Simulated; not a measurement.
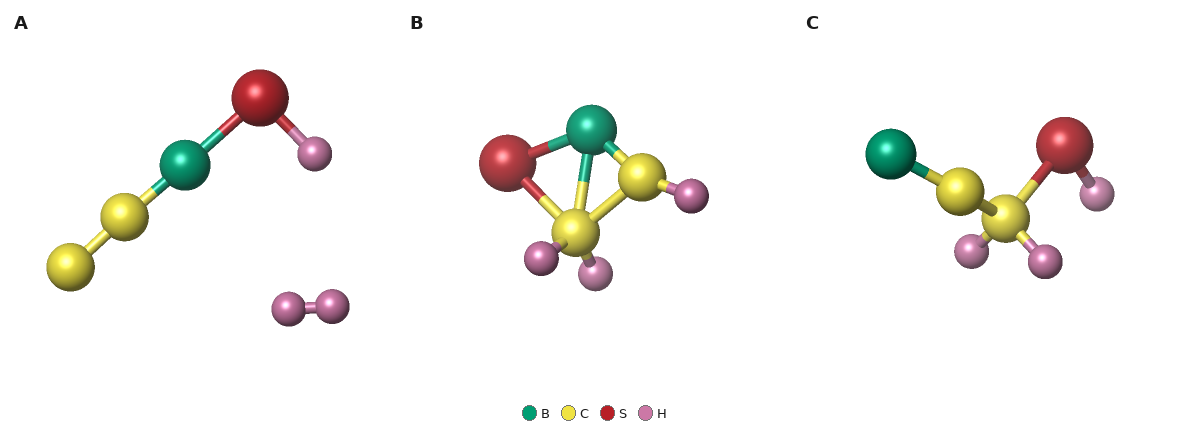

3 stationary structures of one formula. Geometries: PBE0-D4/def2-TZVP. Electronic energies: PBE0-D4/def2-TZVPP, without zero-point energy. No frequency run is at hand to confirm each as a minimum. Each is one conformer, not always the lowest.

Question: Which structure is the most stable?

Answer: B is lowest (Cs); A lies 2.264 eV above it (Cs), C lies 4.557 eV above it (C1).

Timing: 3 timed runs behind this (PBE0-D4/def2-TZVPP; inputs of 7 atoms) needed 2.3 to 4.1 s of wall time each, on 2 threads of Arm Neoverse V2. The hosts were shared, and the program was a development build.
